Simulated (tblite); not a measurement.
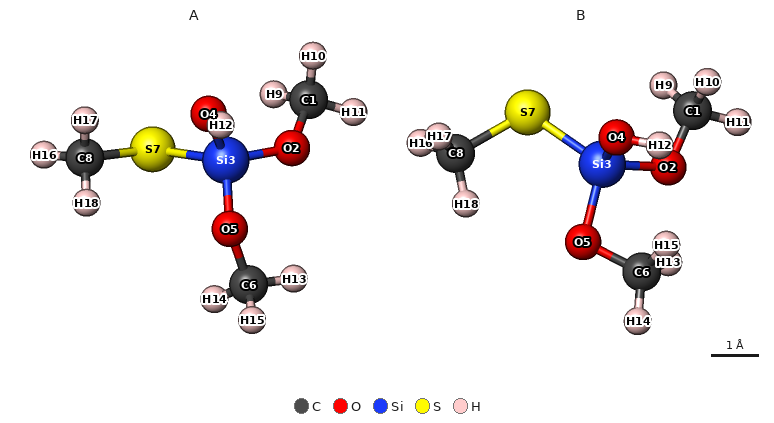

Two geometries of C3H10O3SSi, drawn at one scale. One is the start of a relaxation, the other its converged end. The picture is a ball-and-stick view, seen at a tilt.

The calculation used GFN2-xTB geometry optimisation, gas phase (tblite). 

> Which of the two is the end point?

Structure A is the relaxed one. Over 152 geometry steps the energy falls by 1.222 eV. H15 moves most after the best rigid fit: 1.72 Å. Largest moves by element: H 1.72 Å, O 0.97 Å, S 0.96 Å, C 0.40 Å, Si 0.29 Å. Some distances before and after: Si3–O5 1.733 → 1.621 Å, O2–Si3 1.714 → 1.619 Å, Si3–O4 1.717 → 1.622 Å, C1–H11 1.130 → 1.090 Å. Among the angles between lasting bonds that change: Si3–O5–C6 103.7° → 127.3°, C1–O2–Si3 115.3° → 128.8°, Si3–S7–C8 107.2° → 100.0°. Among other motions, groups turn about O5–C6 by about 115°, Si3–O5 by about 90°, Si3–O4 by about 60°.

The GFN2-xTB geometry optimisation behind this (18 atoms in its input) took 2.2 s (wall time) on one thread of Arm Neoverse N1, with a peak memory of 0.18 GiB. The host was shared, so the time is rough.
